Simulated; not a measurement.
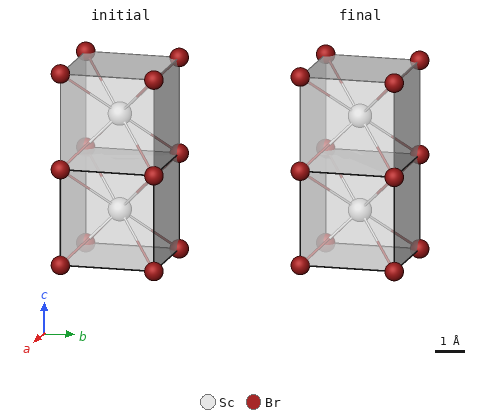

The structure of a crystal of ScBr (built on the CuAu (L1_0)_123 type) (coarse preliminary run) before (left) and after (right) a relaxation, at one scale.

Style: polyhedral. Shown: the cell of the calculation, repeated 1 × 1 × 2 with one cell outlined, slightly off an axis.

Case: CuAu (L1_0) type (P4/mmm, No. 123).

Theory: DFT PBE, scalar-relativistic, plane waves, PAW. (plane-wave cutoff 420 eV; k-point mesh 6 × 6 × 6; occupations gaussian; smearing width 0.1 eV; no spin polarisation; cell and atoms relaxed; force threshold 0.04 eV/Å; at most 70 steps)

Q: What changed between the two?

A: No atom moves by more than 0.005 Å relative to the cell. Cell: a = b 3.414 → 3.430 Å (+0.5 %), c 3.477 → 3.424 Å (−1.5 %). Volume −0.6 %. Some distances before and after: Br–Sc 2.975 → 2.969 Å. The space group (tolerance 0.01 Å) goes from P4/mmm (No. 123) to Pm-3m (No. 221). The energy falls by 1.2 meV per atom in 1 accepted move (2 points after the start). All forces vanish by symmetry, so only the cell relaxes. Pressure: −0.26 GPa at the start and 0.05 GPa at the end. At 1 point the geometry stayed and the basis and grid were re-selected for the new cell (energy shift of less than 0.05 meV per atom at most each time).

Time and hardware: the PBE cell relaxation behind this (2 atoms in its input) needed 4 s on one thread of Arm Neoverse V2, with a peak memory of 0.31 GiB. Command: `dft run input.yaml --threads 1 --pin off --max-ram 2560MiB --backend cpu --events-out ev --progress --plain --runs-dir out`. The host was shared, so the time is rough. The program was a development build.
